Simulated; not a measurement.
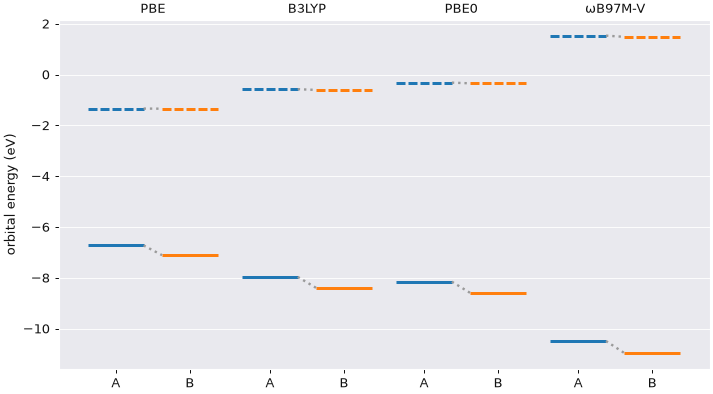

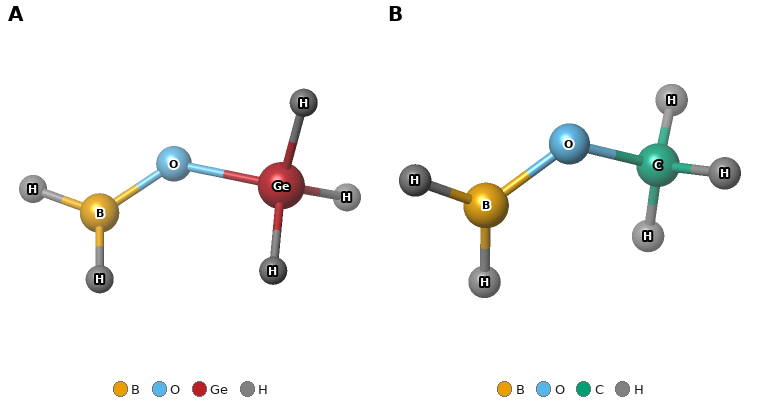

One change: A, BGeH₅O (SMILES B[O][GeH3]), becomes B, CH₅BO (SMILES BOC). GeH₃ on O is replaced by CH₃. HOMO (solid) and LUMO (dashed) computed in def2-TZVPP at PBE0-D4/def2-TZVP geometries, both minima by their frequencies, gas phase. Empty levels above zero depend strongly on the basis.

Q: What does the change do to HOMO and LUMO?

A: PBE: the HOMO falls by 0.38 eV, the LUMO hardly moves, and the separation goes from 5.39 to 5.76 eV. B3LYP: the HOMO falls by 0.43 eV, the LUMO falls by 0.03 eV, and the separation goes from 7.39 to 7.79 eV. PBE0: the HOMO falls by 0.45 eV, the LUMO falls by 0.03 eV, and the separation goes from 7.83 to 8.25 eV. ωB97M-V: the HOMO falls by 0.48 eV, the LUMO falls by 0.05 eV, and the separation goes from 12.02 to 12.45 eV.

Q: Do the functionals agree on the effect?

A: They agree on the direction for both levels; the HOMO shift lies between −0.48 and −0.38 eV and the LUMO shift between −0.05 and −0.01 eV, while the separations themselves differ by up to 6.7 eV between functionals.
